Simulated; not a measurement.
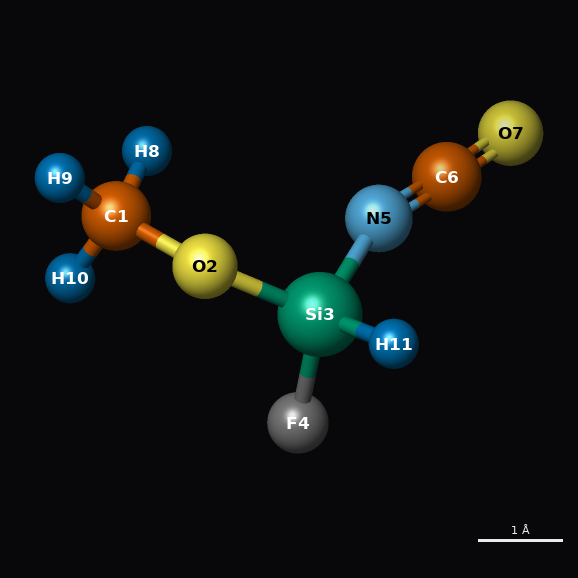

Atoms carry their numbers in the input. The geometry was computed by an optimisation with PBE0-D4/def2-TZVP.

What are the angles O2–C1–H8, O2–C1–H9, O2–C1–H10, C1–O2–Si3, O2–Si3–F4, O2–Si3–N5, O2–Si3–H11, F4–Si3–N5, F4–Si3–H11, N5–Si3–H11, Si3–N5–C6, N5–C6–O7?

```csv
angle,degrees
O2–C1–H8,111.2
O2–C1–H9,107.9
O2–C1–H10,110.8
C1–O2–Si3,127.2
O2–Si3–F4,111.1
O2–Si3–N5,110.0
O2–Si3–H11,108.3
F4–Si3–N5,106.4
F4–Si3–H11,109.0
N5–Si3–H11,112.1
Si3–N5–C6,158.7
N5–C6–O7,177.8
```

Run time: the PBE0-D4/def2-TZVP relaxation behind this (11 atoms in its input) took 76 s of wall time on one NVIDIA H100 GPU, with 2 threads of AMD EPYC 7R13. The host and GPU were shared, and the program was a development build.
